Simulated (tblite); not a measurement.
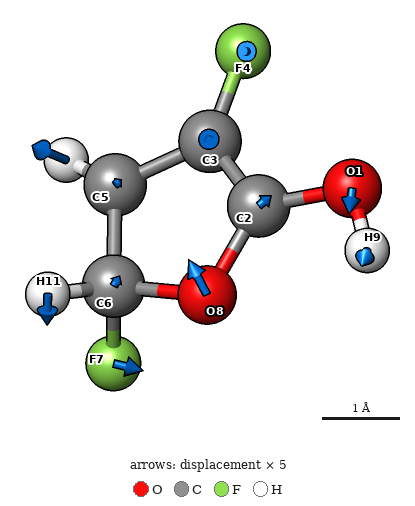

This is a relaxation of C₄H₃F₂O₂ (multiplicity 2). The starting structure is drawn; blue arrows show the displacements, magnified 5 times. The two geometries are superimposed by the best rigid fit.

The picture is a ball-and-stick view, seen from a free direction.

Level of theory: GFN2-xTB geometry optimisation, gas phase in tblite. 

> Which element moves most?

Hydrogen: up to 0.16 Å, against 0.11 Å for oxygen.

> Describe the change and its energy.

Over 31 geometry steps the energy falls by 7.28 kcal/mol. The atom that moves furthest after the best rigid fit is an H atom (0.16 Å). Largest moves by element: H 0.16 Å, O 0.11 Å, C 0.09 Å, F 0.08 Å. Near-neighbour distances that change, for instance: C–C 1.323 → 1.389 Å, C–O 1.458 → 1.402 Å, C–O 1.373 → 1.326 Å, C–C 1.422 → 1.380 Å. Bond angles that change, for instance: O–C–C 124.9° → 131.0°, C–C–O 115.4° → 110.0°, F–C–H 109.2° → 104.2°.

The GFN2-xTB geometry optimisation behind this (11 atoms in its input) took 0.11 s of wall time on one thread of Intel Xeon 6975P-C, with a peak memory of 0.18 GiB. The host was shared, so the time is rough.
